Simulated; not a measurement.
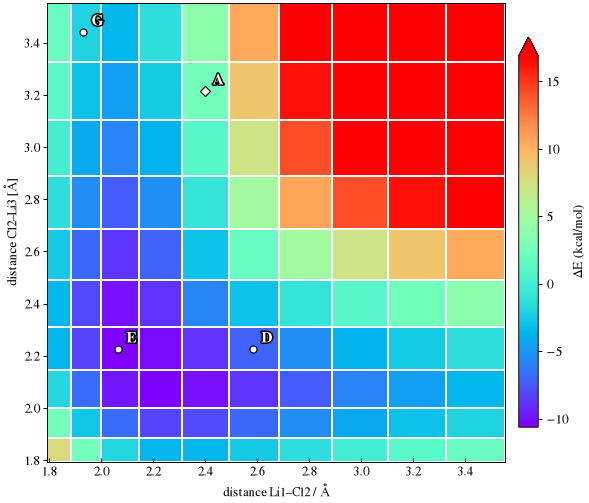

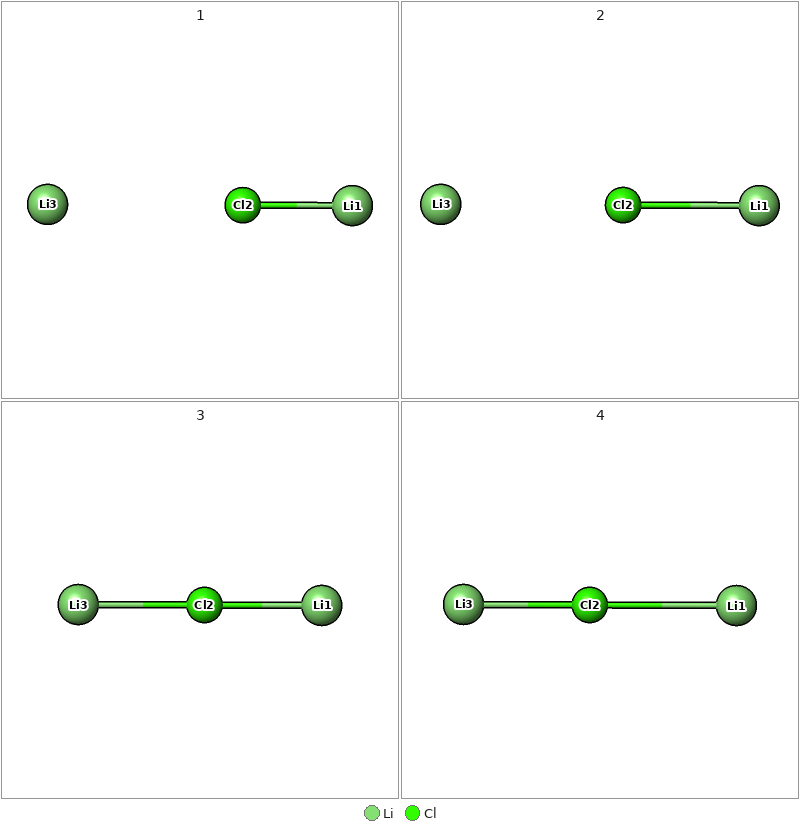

The system Li + ClLi, spin multiplicity 2. 
- The first coordinate is: distance Li1–Cl2; the second: distance Cl2–Li3.
- Nothing is relaxed (the angle Li1–Cl2–Li3 is fixed at 180 degrees).
- Grid: 10 × 10 points; 55 points were computed and 45 follow by symmetry.
- All energies are given in kcal/mol relative to Li far from the relaxed ClLi (each part in its own basis).
- These are results of UHF-CCSD(T), frozen core/def2-TZVPD, not measurements.

The picture shows one coloured cell a grid point, one colour for all values above the top of the scale, lettered points. The numbered pictures are the structures at these points, in random order.

Which structure belongs to which point?

A is structure 2: distance Li1–Cl2 = 2.398 Å, distance Cl2–Li3 = 3.213 Å, 2.5 kcal/mol; D is structure 4: distance Li1–Cl2 = 2.585 Å, distance Cl2–Li3 = 2.224 Å, −7.1 kcal/mol; E is structure 3: distance Li1–Cl2 = 2.066 Å, distance Cl2–Li3 = 2.224 Å, −10.6 kcal/mol; G is structure 1: distance Li1–Cl2 = 1.932 Å, distance Cl2–Li3 = 3.440 Å, −2.1 kcal/mol.

Timing: the CCSD(T)/def2-TZVPD run behind this (3 atoms in its input) took 21 min of wall time on one thread of Arm Neoverse V2. Launch command: `dft run input.yaml --threads 1 --pin off --max-ram 2560MiB --backend cpu --events-out ev --progress --plain --runs-dir out`. The host was shared, and the program was a development build.
